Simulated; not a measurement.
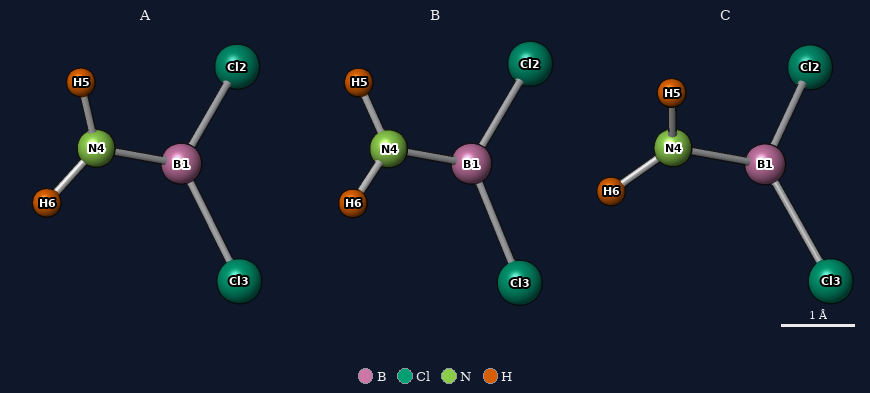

3 geometries from one relaxation of BNH2Cl2, in shuffled order. The picture is a ball-and-stick view, seen at a tilt.

The run prepares the start of a later molecular dynamics calculation, from a guessed geometry.

Computed with RKS BLYP-D4/def2-mTZVP. (no spin polarisation; force threshold 0.02 eV/Å; at most 40 steps)

### Order the frames from highest to lowest energy.

C, A, B. They are steps 0, 2, 5, at +28.7 kcal/mol, +6.16 kcal/mol relative to the last. After 5 geometry steps the energy has fallen by 28.7 kcal/mol. The largest force component goes from 2 to 0.018 eV/Å. The largest moves after the best rigid fit, 0.74 Å, are those of H5 and H6. Largest moves by element: H 0.74 Å, Cl 0.39 Å, N 0.09 Å, B 0.06 Å. Among the contacts that change: B1–N4 1.550 → 1.395 Å, B1–Cl2 1.860 → 1.790 Å, N4–H5 1.060 → 1.017 Å. Among the angles between lasting bonds that change: H5–N4–H6 120.0° → 114.5°, B1–N4–H5 120.0° → 122.8°. Among other motions, groups turn about B1–N4 by about 65°. Cost: 4.9 s on 2 threads of Intel(R) Xeon(R) 6975P-C (Granite Rapids) (shared host), peak memory 0.16 GiB.
